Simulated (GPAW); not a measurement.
## Sn K ELNES/XANES of SnO2 (R-3m) from DFT

What does one-electron theory with a core hole give for the Sn K edge of SnO2 (R-3m)?

Method: X-ray absorption from dipole matrix elements to empty bands, plane-wave PAW LDA, in GPAW 26.7.0.

## 1. The starting structure

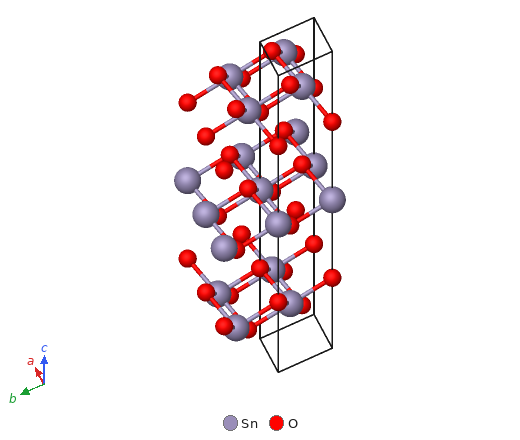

The starting structure, seen from a free direction (tin purple, oxygen red). 2×2×1 cells are drawn. This picture shows the conventional cell, with its axes. Bonds to atoms that aren't drawn are left out. Some periodic images of atoms are drawn too.

Coordinates:

```
Sn O
1.0
     1.61709    0.93363    4.80059
    -1.61709    0.93363    4.80059
     0.00000   -1.86726    4.80059
Sn O
1 2
Direct
  0.50000 0.50000 0.50000
  0.76283 0.76283 0.76283
  0.23717 0.23717 0.23717
```

## 2. Ground state of the crystal

A plain self-consistent run shows whether there is a gap, which decides the set-up of the core-hole run.

scf.py reads:

```python
import numpy as np
from ase import Atoms
from ase.parallel import parprint, paropen
from gpaw import GPAW, PW, FermiDirac, Mixer, MixerDif, setup_paths
from gpaw.test import gen
setup_paths.insert(0, '.')
gen('Sn', name='nch1s', xcname='LDA', corehole=(1, 0, 0), write_xml=True)
from gpaw.mpi import world
world.barrier()

atoms = Atoms('SnO2',
    cell=[[1.61709308, 0.93362912, 4.80059258],
     [-1.61709308, 0.93362912, 4.80059258],
     [0, -1.86725824, 4.80059258]],
    scaled_positions=[[0.5, 0.5, 0.5],
     [0.76283, 0.76283, 0.76283],
     [0.23717, 0.23717, 0.23717]],
    pbc=True)
atoms.calc = calc = GPAW(legacy_gpaw=True, mode=PW(500), xc='LDA', setups={0: 'nch1s'},
    kpts={'size': (9, 9, 9), 'gamma': True}, occupations=FermiDirac(0.05),
    charge=0, mixer=Mixer(0.1, 5, 50), maxiter=150,
    convergence={'density': 0.0001}, txt='scf.txt')
energy = atoms.get_potential_energy() + calc.get_reference_energy()
ef = calc.get_fermi_level()
out = dict(energy=energy, fermi=ef, forces=atoms.get_forces().tolist())
parprint(f'all-electron energy {energy:.4f} eV, Fermi level {ef:.4f} eV')
ev = np.array([[calc.get_eigenvalues(k, s) for k in range(len(calc.get_ibz_k_points()))] for s in range(calc.get_number_of_spins())])
out['homo'], out['lumo'], out['counts'] = ev[ev < ef].max(), ev[ev > ef].min(), sorted(set((ev < ef).sum((0, 2)).tolist()))
out['filled'] = (ev[:, 0] < ef).sum(1).tolist()
import json
with paropen('out.json', 'w') as f:
    json.dump(out, f)
```

The run is started by

```bash
$ OMP_NUM_THREADS=1 mpirun -n 4 gpaw python scf.py
```

Numbers of over 12 decimals in the logs are rounded to 6 here.

Log:

```text
Input parameters:
  convergence: {density: 0.0001}
  kpts: {gamma: True,
         size: (9, 9, 9)}
  maxiter: 150
  mixer: {backend: pulay,
          beta: 0.1,
          method: separate,
          nmaxold: 5,
          weight: 50}
  mode: {ecut: 500.0,
         name: pw}
  occupations: {fixmagmom: False,
                name: fermi-dirac,
                width: 0.05}
  setups: {0: nch1s}

Initialize ...

[... PAW data sets ...]

Reference energy: -171921.402948  # eV

Spin-paired calculation

[... convergence settings ...]
Symmetries present (total): 4
  [... symmetry matrices ...]

729 k-points: 9 x 9 x 9 Monkhorst-Pack grid
205 k-points in the irreducible part of the Brillouin zone
       k-points in crystal coordinates                weights
   0:     0.00000000    0.00000000    0.00000000          1/729
   1:     0.00000000    0.00000000    0.11111111          2/729
   2:     0.00000000    0.00000000    0.22222222          2/729
   3:     0.00000000    0.00000000    0.33333333          2/729
   4:     0.00000000    0.00000000    0.44444444          2/729
   5:     0.11111111   -0.11111111    0.00000000          2/729
   6:     0.11111111   -0.11111111    0.11111111          4/729
   7:     0.11111111   -0.11111111    0.22222222          4/729
   8:     0.11111111   -0.11111111    0.33333333          4/729
   9:     0.11111111   -0.11111111    0.44444444          4/729
          ...
 204:     0.44444444    0.44444444    0.44444444          2/729

Wave functions: Plane wave expansion
  Cutoff energy: 500.000 eV
  Number of coefficients (min, max): 1085, 1116
  Pulay-stress correction: 0.000000 eV/Ang^3 (de/decut=0.000000)
  Using FFTW library
  Wavefunction extrapolation:
    Improved wavefunction reuse through dual PAW basis

Occupation numbers: Fermi-Dirac:
  width: 0.0500  # eV

Eigensolver
   Davidson(niter=2)

Densities:
  Coarse grid: 27*27*27 grid
  Fine grid: 54*54*54 grid
  Total Charge: 0.000000

Density mixing:
  Method: separate
  Backend: pulay
  Linear mixing parameter: 0.1
  old densities: 5
  Width of damping distribution: 1.1
  Damping of long wavelength oscillations: 50

[... Hamiltonian set-up ...]
Number of atoms: 3
Number of atomic orbitals: 17
Number of bands in calculation: 17
Number of valence electrons: 26
Bands to converge: occupied

... initialized

Initializing position-dependent things.

Density initialized from atomic densities
Creating initial wave functions:
  17 bands from LCAO basis set

       O

       Sn

       O

Atomic positions and initial magnetic moments

Positions:
   0 Sn     0.000000    0.000000    7.200889    ( 0.0000,  0.0000,  0.0000)
   1 O     -0.000000    0.000000   10.986108    ( 0.0000,  0.0000,  0.0000)
   2 O     -0.000000    0.000000    3.415670    ( 0.0000,  0.0000,  0.0000)

Unit cell:
           periodic     x           y           z      points  spacing
  1. axis:    yes    1.617093    0.933629    4.800593    27     0.1018
  2. axis:    yes   -1.617093    0.933629    4.800593    27     0.1018
  3. axis:    yes    0.000000   -1.867258    4.800593    27     0.1018

  Lengths:   5.150955   5.150955   5.150955
  Angles:   36.593718  36.593718  36.593718

Effective grid spacing dv^(1/3) = 0.1302

iter:   1   -22.852188
iter:   2   -21.584075   -0.71  -0.92
iter:   3   -20.428868   -0.62  -1.04
iter:   4   -20.401865   -1.87  -1.41
iter:   5   -20.355177   -2.46  -1.65
iter:   6   -20.354402   -3.31  -2.57
iter:   7   -20.354257c  -4.02  -2.64
iter:   8   -20.353572c  -4.16  -2.80
iter:   9   -20.353564c  -5.77  -3.45
iter:  10   -20.353575c  -5.18  -3.48
iter:  11   -20.353537c  -5.60  -3.46
iter:  12   -20.353537c  -7.26  -3.99
iter:  13   -20.353537c  -7.81c -4.13c

Converged after 13 iterations.

Dipole moment: (-0.000000, -0.000000, -0.000000) |e|*Ang

Energy contributions relative to reference atoms: (reference = -171921.402948)

Kinetic:        +17.495781
Potential:      -15.391306
External:        +0.000000
XC:             -22.207861
Entropy (-ST):   -0.000000
Local:           -0.250150
SIC:             +0.000000
--------------------------
Free energy:    -20.353537
Extrapolated:   -20.353537

Showing only first 2 kpts
 Kpt  Band  Eigenvalues  Occupancy
  0    11      2.00667    2.00000
  0    12      2.77114    2.00000
  0    13      4.65031    0.00000
  0    14      8.37476    0.00000

  1    11      2.13265    2.00000
  1    12      2.83817    2.00000
  1    13      5.39746    0.00000
  1    14      8.85758    0.00000

Fermi level: 3.89142

Gap: 1.760 eV
Transition (v -> c):
  (s=0, k=28, n=12, [0.22, -0.22, 0.00]) -> (s=0, k=0, n=13, [0.00, 0.00, 0.00])
Direct/indirect transitions are different
Direct gap: 1.879 eV
Transition at: (s=0, k=0, n=12, [0.00, 0.00, 0.00])

Forces in eV/Ang:
  0 Sn    0.00000    0.00000    0.00000
  1 O     0.00000    0.00000    0.79108
  2 O     0.00000   -0.00000   -0.79108
Scalar-relativistic atomic LDA calculation for Sn (Tin, Z=50)
Core hole in 1s state (1s occupation: 2.0)
750 radial gridpoints.
|------------------------------------------------|
|------------------------------------------------|
[... the atom generator's iteration count ...]

Energy contributions:
-------------------------
Kinetic:    +6433.602378
XC:          -159.347132
Potential: -12443.201828
-------------------------
Total:      -6168.946582

state      eigenvalue         ekin         rmax
-----------------------------------------------
1s^2.0 : -1063.730537  1353.317949        0.019
2s^2.0 :  -160.675785   281.234255        0.106
2p^6.0 :  -144.457695   266.941499        0.085
3s^2.0 :   -30.987638    80.007389        0.308
3p^6.0 :   -25.667637    74.293258        0.301
3d^10.0:   -17.408854    67.551481        0.251
4s^2.0 :    -4.906972    21.601013        0.745
4p^6.0 :    -3.291998    18.274761        0.788
4d^10.0:    -0.952163    12.016196        0.887
5s^2.0 :    -0.396843     2.800661        2.004
5p^2.0 :    -0.142200     1.472983        2.539
-----------------------------------------------
(units: Bohr and Hartree)

Generating PAW setup
Kinetic energy of the core from tauc = 6485.771847213579
Cutoffs:
rc(s)=2.270
rc(p)=2.400
rc(d)=2.240
rc(vbar)=2.250
rc(comp)=2.260
rc(nct)=2.400

Kinetic energy of the core states: 6304.893134
Charge: 0.0
Core electrons: 36.0
Valence electrons: 14.0
Pseudo-core charge: 0.328396
Shape function alpha=1.958
Pseudo-electron charge 6.835440
state    eigenvalue         norm
--------------------------------
5s(2) :    -0.396843     1.152734
*s    :     0.603157
5p(2) :    -0.142200     1.024228
*p    :     0.857800
4d(10):    -0.952163     0.215312
*d    :     0.047837
--------------------------------

Diagonalizing with gridspacing h=0.050

state   all-electron     PAW
-------------------------------
5s:      -0.396843    -0.397377
5p:      -0.142200    -0.142842
4d:      -0.952163    -0.953074
*f:                    0.066259
-------------------------------
all-electron energy -171941.7565 eV, Fermi level 3.8914 eV
```

Elapsed: 34 s, on 4 MPI ranks of Arm Neoverse V2, shared host; peak memory 0.21 GiB.

The mesh shows a gap of 1.76 eV, so the hole is first treated in a charged cell, without the excited electron.

## 3. Spectrum without a core hole, Sn atom 1

This cheap baseline ignores the attraction of the hole: it shows the absorber's empty states as they are in the ground state. The data set with a hole of occupation 0 only carries the core orbital.

The absorber has 6 O at 2.13 Å (distorted octahedral, site symmetry -3m).

xas.py reads:

```python
import numpy as np
from ase import Atoms
from ase.parallel import parprint, paropen
from gpaw import GPAW, PW, FermiDirac, Mixer, MixerDif, setup_paths
from gpaw.test import gen
setup_paths.insert(0, '.')
gen('Sn', name='nch1s', xcname='LDA', corehole=(1, 0, 0), write_xml=True)
from gpaw.mpi import world
world.barrier()

atoms = Atoms('SnO2',
    cell=[[1.61709308, 0.93362912, 4.80059258],
     [-1.61709308, 0.93362912, 4.80059258],
     [0, -1.86725824, 4.80059258]],
    scaled_positions=[[0.5, 0.5, 0.5],
     [0.76283, 0.76283, 0.76283],
     [0.23717, 0.23717, 0.23717]],
    pbc=True)
atoms.calc = calc = GPAW(legacy_gpaw=True, mode=PW(500), xc='LDA', setups={0: 'nch1s'},
    kpts={'size': (9, 9, 9), 'gamma': True}, occupations=FermiDirac(0.02),
    charge=0, mixer=Mixer(0.1, 5, 50), maxiter=150,
    convergence={'density': 0.0001}, txt='scf.txt')
energy = atoms.get_potential_energy() + calc.get_reference_energy()
ef = calc.get_fermi_level()
out = dict(energy=energy, fermi=ef, forces=atoms.get_forces().tolist())
parprint(f'all-electron energy {energy:.4f} eV, Fermi level {ef:.4f} eV')
ev = np.array([[calc.get_eigenvalues(k, s) for k in range(len(calc.get_ibz_k_points()))] for s in range(calc.get_number_of_spins())])
out['homo'], out['lumo'], out['counts'] = ev[ev < ef].max(), ev[ev > ef].min(), sorted(set((ev < ef).sum((0, 2)).tolist()))
out['filled'] = (ev[:, 0] < ef).sum(1).tolist()

from ase.units import Ha
from gpaw.xas import dipole_matrix_elements
nb = int(calc.get_number_of_electrons() / 2) + 29
top = nb
nscf = calc.fixed_density(kpts={'size': (7, 7, 7), 'gamma': True},
    convergence={'eigenstates': 1.0}, txt='nscf.txt')
nscf.diagonalize_full_hamiltonian(nbands=nb)
cell = atoms.cell.array
ops = [cell.T @ U.T @ np.linalg.inv(cell.T) for U in nscf.wfs.kd.symmetry.op_scc]
filled = [13]  # bands filled in the ground state, by spin
E = np.arange(-25, 34, 0.1)
fwhm = np.interp(E, [4, 25], [8.49, 8.49])
Y, X, zero, highest = 0, 0, 1e9, 1e9
for spin in range(nscf.get_number_of_spins()):
    wfs = nscf.wfs
    A = dipole_matrix_elements(wfs.setups[0])
    eps = np.zeros((wfs.kd.nibzkpts, nb))
    d = np.zeros((3, A.shape[1], wfs.kd.nibzkpts, nb), complex)
    for kpt in wfs.kpt_u:
        if kpt.s == spin and 0 in kpt.P_ani:
            eps[kpt.k] = kpt.eps_n * Ha
            d[:, :, kpt.k] = (kpt.weight * wfs.nspins / 2) ** 0.5 * np.inner(A, kpt.P_ani[0])
    world.sum(eps)
    world.sum(d)
    T = np.einsum('amkn,bmkn->abkn', d, d.conj()).real
    T = sum(np.einsum('ai,ijkn,bj->abkn', R, T, R) for R in ops) / len(ops)
    empty = np.ones_like(eps, bool) & (np.arange(nb) >= filled[spin])
    zero, highest = min(zero, eps[empty].min()), min(highest, eps[:, top - 1].min())
    lines = [(eps, T, empty)] if spin == 0 else lines + [(eps, T, empty)]
for eps, T, empty in lines:
    f = np.einsum('aakn->akn', T).reshape(3, -1)
    x = eps.ravel() - zero
    w = np.interp(x, E, fwhm) / 2.35482
    g = np.exp(-0.5 * ((E[:, None] - x) / w) ** 2) / (w * (2 * np.pi) ** 0.5)
    Y = Y + (f * empty.ravel()) @ g.T
    X = X + (f * ~empty.ravel()) @ g.T
out.update(E=E.round(2).tolist(), xas=Y.tolist(), xes=X.tolist(), zero=zero, valid=highest - zero, nk=len(eps), nb=nb)
for i in range(0, len(E), 10):
    parprint(f'{E[i]:7.2f}', *(f'{v:10.3e}' for v in Y[:, i]))
import json
with paropen('out.json', 'w') as f:
    json.dump(out, f)
```

The run is started by

```bash
$ OMP_NUM_THREADS=1 mpirun -n 4 gpaw python xas.py
```

Log:

```text
Input parameters:
  convergence: {density: 0.0001}
  kpts: {gamma: True,
         size: (9, 9, 9)}
  maxiter: 150
  mixer: {backend: pulay,
          beta: 0.1,
          method: separate,
          nmaxold: 5,
          weight: 50}
  mode: {ecut: 500.0,
         name: pw}
  occupations: {fixmagmom: False,
                name: fermi-dirac,
                width: 0.02}
  setups: {0: nch1s}

Initialize ...

[...]
*d    :     0.047837
--------------------------------

Diagonalizing with gridspacing h=0.050

state   all-electron     PAW
-------------------------------
5s:      -0.396843    -0.397377
5p:      -0.142200    -0.142842
4d:      -0.952163    -0.953074
*f:                    0.066259
-------------------------------
all-electron energy -171941.7565 eV, Fermi level 3.5915 eV
[...]
32.00  8.427e-09  8.426e-09  1.323e-08
  33.00  8.064e-09  8.061e-09  1.228e-08
[key lines of the parts left out:]
Converged after 13 iterations.
Dipole moment: (-0.000000, -0.000000, -0.000000) |e|*Ang
Free energy:    -20.353537
Fermi level: 3.59154
```

The job ended after 2.1 min (4 MPI ranks; peak memory 0.4 GiB).

The Sn K spectrum, Sn atom 1, no core hole (energy from the lowest empty level; intensity scaled to a mean of 1 over the first 20 eV; polarised curves are means over the symmetry-equivalent atoms):

```
E (eV)  isotropic  ε ⊥ c  ε ∥ c
  -2.0       0.06   0.04   0.12
  -0.5       0.15   0.09   0.26
   1.0       0.30   0.21   0.47
   2.5       0.52   0.40   0.76
   4.0       0.81   0.69   1.06
   5.5       1.12   1.04   1.29
   7.0       1.39   1.38   1.40
   8.5       1.54   1.62   1.37
  10.0       1.54   1.68   1.26
  11.5       1.40   1.54   1.12
  13.0       1.20   1.29   1.00
  14.5       0.99   1.03   0.91
  16.0       0.84   0.84   0.85
  17.5       0.75   0.74   0.78
  19.0       0.72   0.72   0.72
  20.5       0.72   0.74   0.67
  22.0       0.71   0.75   0.64
  23.5       0.70   0.73   0.63
  25.0       0.67   0.68   0.64
  26.5       0.62   0.60   0.66
  28.0       0.58   0.52   0.69
  29.5       0.54   0.46   0.69
  31.0       0.50   0.41   0.66
```

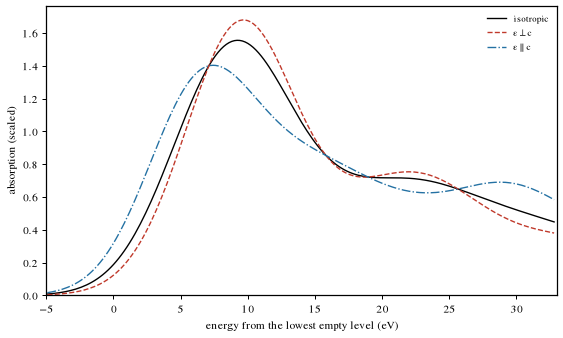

The Sn K edge, Sn atom 1, no core hole: main maxima at 9.2 eV.

Main maxima below 30 eV (height): 9.2 eV (1.56). A K edge sees empty p states on the absorber.

The same matrix elements for filled bands give the Sn K emission of Sn atom 1 (ground-state approximation; energy from the lowest empty level, largest value 1):

```
E (eV)  emission
 -24.0      0.03
 -22.5      0.06
 -21.0      0.09
 -19.5      0.11
 -18.0      0.12
 -16.5      0.12
 -15.0      0.11
 -13.5      0.12
 -12.0      0.18
 -10.5      0.31
  -9.0      0.52
  -7.5      0.75
  -6.0      0.94
  -4.5      1.00
  -3.0      0.91
  -1.5      0.70
   0.0      0.46
   1.5      0.26
   3.0      0.12
```

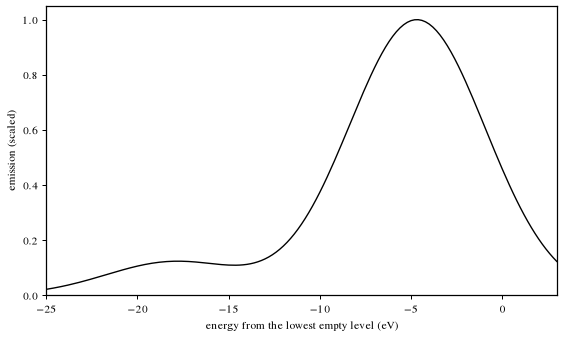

X-ray emission from the filled bands.

Emission maxima: -4.6 eV (1.00).

## 4. Reference energy of the supercell

The photon energy needs a difference of total energies, so the cell and mesh of the coming hole run are first run without a hole.

Changes to scf.py since step 2:

```diff
@@ -10,12 +10,30 @@
 
-atoms = Atoms('SnO2',
-    cell=[[1.61709308, 0.93362912, 4.80059258],
-     [-1.61709308, 0.93362912, 4.80059258],
-     [0, -1.86725824, 4.80059258]],
+atoms = Atoms('Sn7O14',
+    cell=[[4.85127923, -0.93362912, -4.80059258],
+     [-3.23418615, -3.73451649, -4.80059258],
+     [-1.61709308, 4.66814561, -4.80059258]],
     scaled_positions=[[0.5, 0.5, 0.5],
+     [0.64285714, 0.07142857, 0.78571429],
+     [0.07142857, 0.78571429, 0.64285714],
+     [0.78571429, 0.64285714, 0.07142857],
+     [0.21428571, 0.35714286, 0.92857143],
+     [0.92857143, 0.21428571, 0.35714286],
+     [0.35714286, 0.92857143, 0.21428571],
+     [0.23717, 0.23717, 0.23717],
+     [0.38002714, 0.80859857, 0.52288429],
+     [0.80859857, 0.52288429, 0.38002714],
+     [0.52288429, 0.38002714, 0.80859857],
+     [0.95145571, 0.09431286, 0.66574143],
+     [0.66574143, 0.95145571, 0.09431286],
+     [0.09431286, 0.66574143, 0.95145571],
      [0.76283, 0.76283, 0.76283],
-     [0.23717, 0.23717, 0.23717]],
+     [0.90568714, 0.33425857, 0.04854429],
+     [0.33425857, 0.04854429, 0.90568714],
+     [0.04854429, 0.90568714, 0.33425857],
+     [0.47711571, 0.61997286, 0.19140143],
+     [0.19140143, 0.47711571, 0.61997286],
+     [0.61997286, 0.19140143, 0.47711571]],
     pbc=True)
 atoms.calc = calc = GPAW(legacy_gpaw=True, mode=PW(500), xc='LDA', setups={0: 'nch1s'},
-    kpts={'size': (9, 9, 9), 'gamma': True}, occupations=FermiDirac(0.05),
+    kpts={'size': (3, 3, 3), 'gamma': True}, occupations=FermiDirac(0.02),
     charge=0, mixer=Mixer(0.1, 5, 50), maxiter=150,
```

The run is started by

```bash
$ OMP_NUM_THREADS=1 mpirun -n 4 gpaw python scf.py
```

Log:

```text
Input parameters:
  convergence: {density: 0.0001}
  kpts: {gamma: True,
         size: (3, 3, 3)}
  maxiter: 150
  mixer: {backend: pulay,
          beta: 0.1,
          method: separate,
          nmaxold: 5,
          weight: 50}
  mode: {ecut: 500.0,
         name: pw}
  occupations: {fixmagmom: False,
                name: fermi-dirac,
                width: 0.02}
  setups: {0: nch1s}

Initialize ...

[...]
*s    :     0.603157
5p(2) :    -0.142200     1.024228
*p    :     0.857800
4d(10):    -0.952163     0.215312
*d    :     0.047837
--------------------------------

Diagonalizing with gridspacing h=0.050

state   all-electron     PAW
-------------------------------
5s:      -0.396843    -0.397377
5p:      -0.142200    -0.142842
4d:      -0.952163    -0.953074
*f:                    0.066259
-------------------------------
all-electron energy -1203592.3031 eV, Fermi level 3.4323 eV
[key lines of the parts left out:]
Converged after 16 iterations.
Dipole moment: (-0.000000, 0.000000, 0.000000) |e|*Ang
Free energy:   -142.482496
Fermi level: 3.43226
```

It took 1.7 min on 4 MPI ranks; peak memory 0.42 GiB.

Reference energy: -1203592.303 eV with the cores included.

(Continued in part 2 of 3.)

[Banner, clock and machine lines of the logs are left out without a mark of their own.]

[Logs are printed without paths, hosts, clocks, repeated set-up lines and the standing remarks that a program may print on its own settings, such as how far it seeks lower states.]

[Hosts, paths, dates, database ids (printed as entryN), source tags and the programs' standing remarks are cut or masked in the printed files.]

[Lists of maxima count a maximum above −3 eV only where it reaches 4 % of the highest in the window and stands out from its surroundings by 2 % of it (1.5 % where it reaches 55 %); shoulders and weaker maxima are passed over, and of the rest the first, up to two pre-edge ones and the few strongest are named.]
